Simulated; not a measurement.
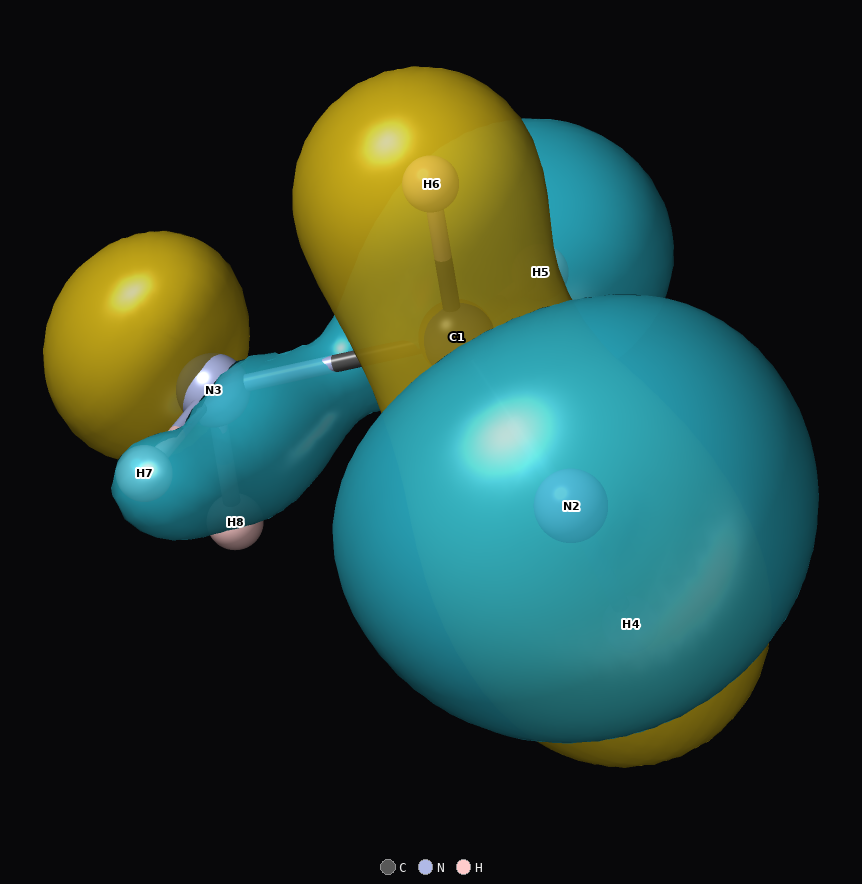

Figure 1: CH$_{5}$N$_{2}$ (charge −1). The HOMO−1 at ±0.08 Å⁻³ᐟ² (yellow and cyan are the two phases), seen at a tilt.

Geometry: r2SCAN-D4/def2-SVPD; the highest occupied orbital lies above zero, a sign that basis and functional describe the outermost electron poorly.

Theory: isolated molecule in a Gaussian basis; Kohn-Sham density functional theory, functional PBE0.

The calculation's input:

```
basis:
  gaussian:
    orbitals: def2-TZVPD
crystal:
  periodic: [false, false, false]
  atoms:
    - {symbol: C, position_ang: [-0.456611, -0.221859, -1.738881]}
    - {symbol: "N", position_ang: [-1.214589, -0.250900, -2.910578]}
    - {symbol: "N", position_ang: [0.499632, -1.406474, -1.464004]}
    - {symbol: H, position_ang: [-2.001157, -0.896708, -2.761474]}
    - {symbol: H, position_ang: [-1.015031, -0.154574, -0.755811]}
    - {symbol: H, position_ang: [0.232571, 0.653370, -1.749989]}
    - {symbol: H, position_ang: [0.898774, -1.576450, -2.394971]}
    - {symbol: H, position_ang: [-0.124341, -2.213711, -1.360363]}
total_charge: -1
magnetization:
  spin_polarized: false
hamiltonian:
  xc: pbe0
output: {forces: true, orbitals: {seedname: orbitals}}
```

Run with:

```sh
dft run input.yaml --threads 2 --pin off --max-ram 4350MiB --events-out events.jsonl --progress --plain --runs-dir runs
```

### Describe this orbital and give its energy.

Its weight (Hirshfeld) is mainly on N2 (about 65 %), C1 (about 10 %) and H4 (about 10 %); largely a lone pair of N2. Its energy is −0.67 eV.

Time and hardware: the run behind this (8 atoms in its input) needed 2.2 s of wall time on 2 threads of Arm Neoverse V1. The host was shared with other jobs. The program was a development build.
